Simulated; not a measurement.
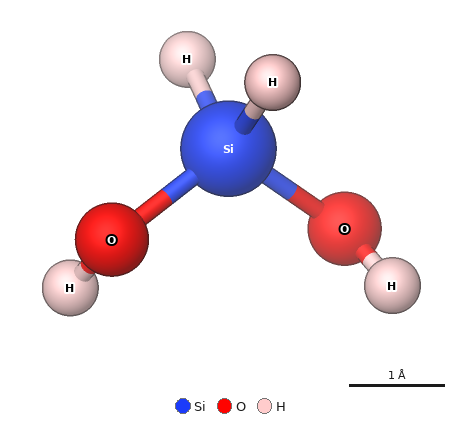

This is the input geometry for a relaxation of SiH$_{4}$O$_{2}$. Style: ball-and-stick. Shown face on.

It is one of the separated reactants of a reaction.

Method: RKS PBE0-D4/def2-TZVP.

Input file:
```yaml
crystal:
  periodic: [false, false, false]
  atoms:
    - {symbol: Si, position_ang: [0.530625, -0.884722, -1.416459]}
    - {symbol: O, position_ang: [0.737017, -1.471788, 0.109145]}
    - {symbol: H, position_ang: [1.359576, -1.624032, -2.396971]}
    - {symbol: H, position_ang: [-0.921375, -1.056739, -1.656367]}
    - {symbol: O, position_ang: [1.000189, 0.676877, -1.573703]}
    - {symbol: H, position_ang: [1.636598, -1.556857, 0.429212]}
    - {symbol: H, position_ang: [0.527601, 1.303849, -1.015339]}
basis:
  gaussian: {orbitals: def2-TZVP}
hamiltonian: {xc: pbe0, dispersion: d4}
relax: {f_tol: 0.005, max_steps: 200}
```

Run as
```bash
dft run in.yaml --threads 8 --pin off --events-out ev --progress --plain --max-ram 19148MiB
```

What does the optimiser find from here?

Answer. H7 moves most after the best rigid fit: 0.070 Å. Largest moves by element: H 0.070 Å, O 0.022 Å, Si 0.017 Å. Among the contacts that change: Si1–O2 1.648 → 1.642 Å. Bond angles that change, for instance: Si1–O5–H7 115.1° → 117.7°. After 4 geometry steps the energy has fallen by 0.005 eV. The largest force component goes from 0.3 to 0.0044 eV/Å.

The structure at the end:

```xyz
7

Si    0.5322   -0.8896   -1.4006
O     0.7426   -1.4926    0.1118
H     1.3640   -1.6096   -2.3921
H    -0.9201   -1.0447   -1.6466
O     1.0040    0.6754   -1.5523
H     1.6408   -1.5915    0.4310
H     0.5069    1.3392   -1.0718
```

After the run, drawn alike:

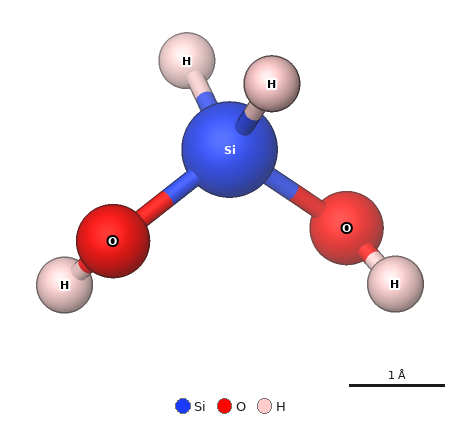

Run time: the PBE0-D4/def2-TZVP relaxation behind this (7 atoms in its input) took 4 s on 8 threads of Arm Neoverse V1. The host was shared, and the program was a development build.
